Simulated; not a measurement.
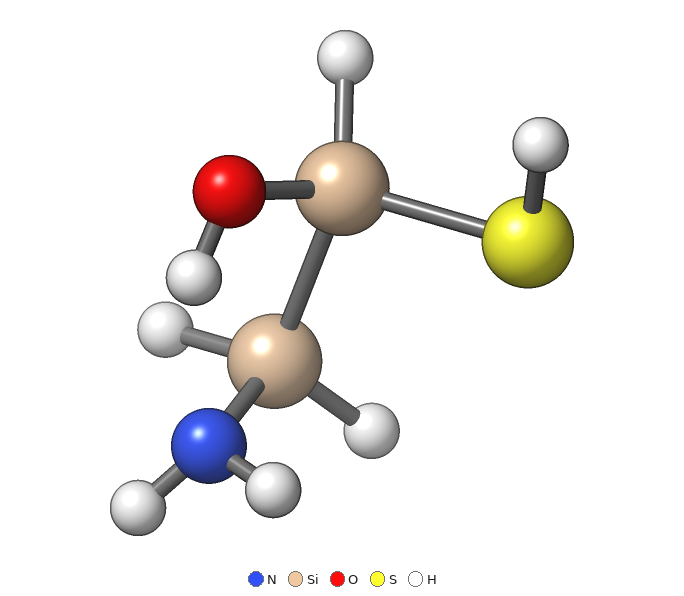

The computed structure is the end point of a PBE-D4/def2-SVP optimisation. No frequency run is at hand to confirm it as a minimum.

Give the structural formula.

SMILES: N[SiH2][Si@@H](O)S

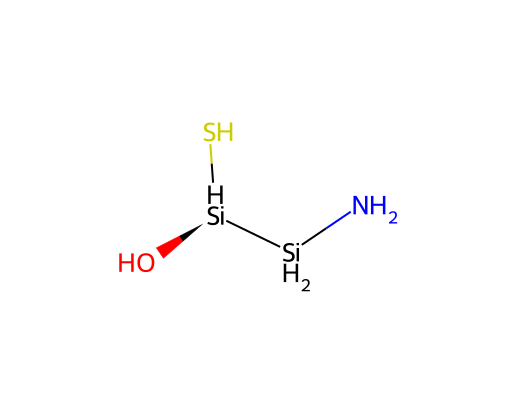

The calculation behind this (12 atoms in its input) took 29 s of wall time on 4 threads of Arm Neoverse V2. The host was shared, so the time is rough. The program was a development build.
